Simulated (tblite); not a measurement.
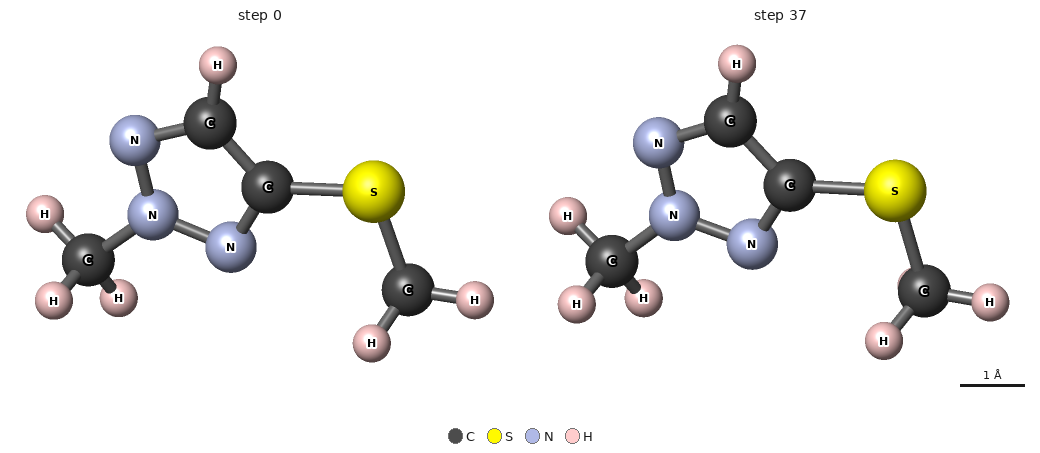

The structure of C4H7N3S before (left) and after (right) a relaxation, at one scale.

A ball-and-stick model, seen at a tilt.

Theory: GFN2-xTB geometry optimisation, gas phase in tblite 0.8.0. 

### What changed between the two?

The largest moves after the best rigid fit, 0.13 Å, are those of H atoms. Largest moves by element: H 0.13 Å, C 0.07 Å, N 0.07 Å, S 0.03 Å. Some distances before and after: N–N 1.353 → 1.310 Å, C–H 1.094 → 1.068 Å, C–S 1.792 → 1.815 Å, N–N 1.338 → 1.318 Å. Among the angles between lasting bonds that change: C–N–N 100.4° → 105.3°, C–N–N 100.8° → 104.4°, N–N–N 118.4° → 114.8°. After 37 geometry steps the energy has fallen by 0.207 eV. Cost: 0.17 s on 1 thread of Arm Neoverse V2 (shared host).
